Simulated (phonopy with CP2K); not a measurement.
# Atomic motion in the optical modes of Mo₂C

A single layer of Mo₂C with a hexagonal cell, 2.5 Å from its lowest to its highest nuclei. The arrows show how the atoms move in three of the vibrations at the zone centre; half a period later all arrows turn round. Modes computed with LDA in CP2K and phonopy from the forces in 1 × 1 × 1 supercells with displaced atoms (15 × 15 × 1 k-points for the unit cell).

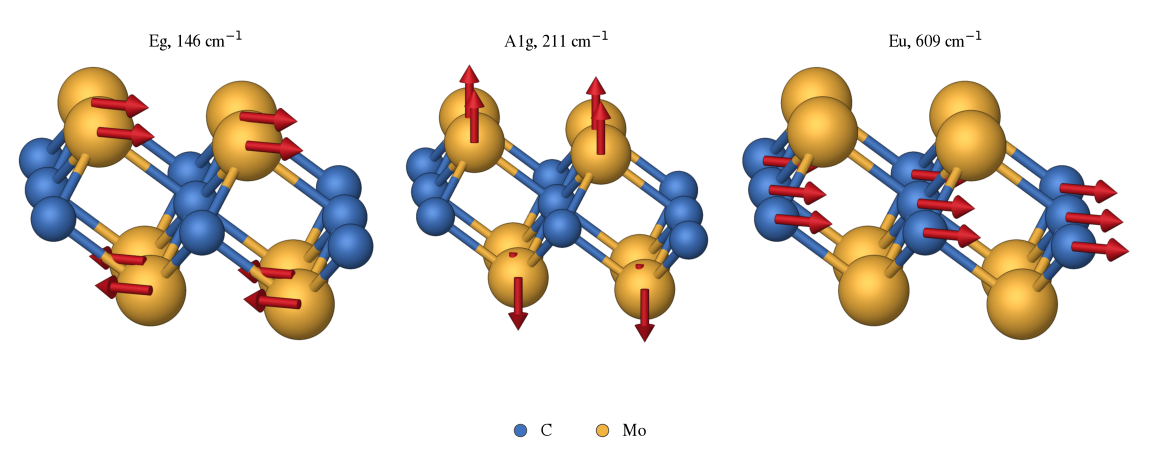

- The Eg mode at 146 cm⁻¹ is twofold, so the motion can also point elsewhere; in it only Mo atoms move.
- The A1g mode at 211 cm⁻¹: the C atom stays at rest and the Mo atoms move.
- The Eu mode at 609 cm⁻¹ is twofold, so the motion can also point elsewhere; in it C has 94 % of the kinetic energy.

Cost of the run (CP2K, forces on displaced supercells, LDA, Mo2C, 3 atoms, k-mesh 15×15×1, basis DZVP-MOLOPT-SR-GTH, supercell 1×1×1): 3.7 min of wall time on 2 threads of Arm Neoverse V2, shared host.
